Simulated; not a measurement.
# P on the Al(100) surface

P atoms on one face of an Al(100) slab of four planes, one for every four atoms of the outermost plane. The atoms were relaxed with PBE. Deeper planes are drawn paler.

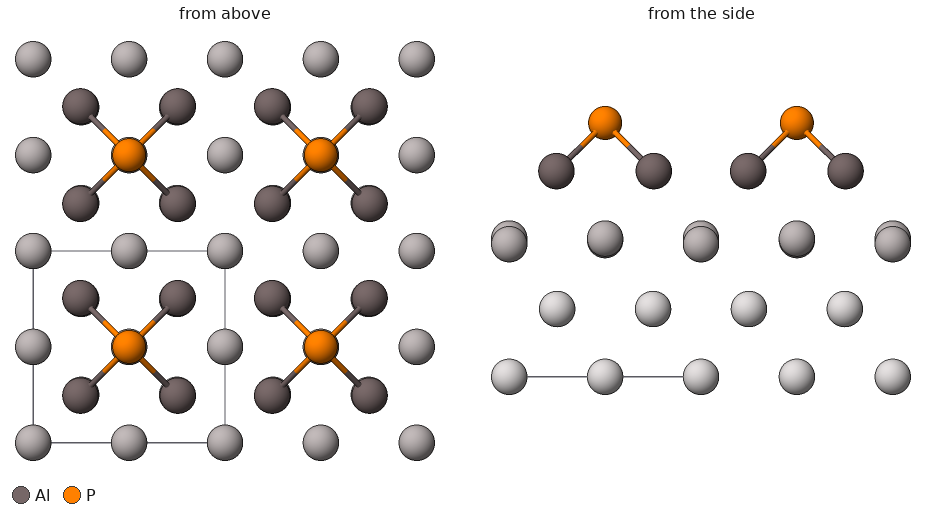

Each P sits in a hollow between four atoms, 1.44 Å above the outermost plane of Al, with P–Al distances of 2.51 Å. Whether another site would be lower in energy isn't told by this run.

Cost of the run (relaxation of atoms and DOS, PBE, Al16P, 17 atoms, k-mesh 6×6×1, cutoff 420 eV): 69 s of wall time on 2 threads of Arm Neoverse V1, shared host.
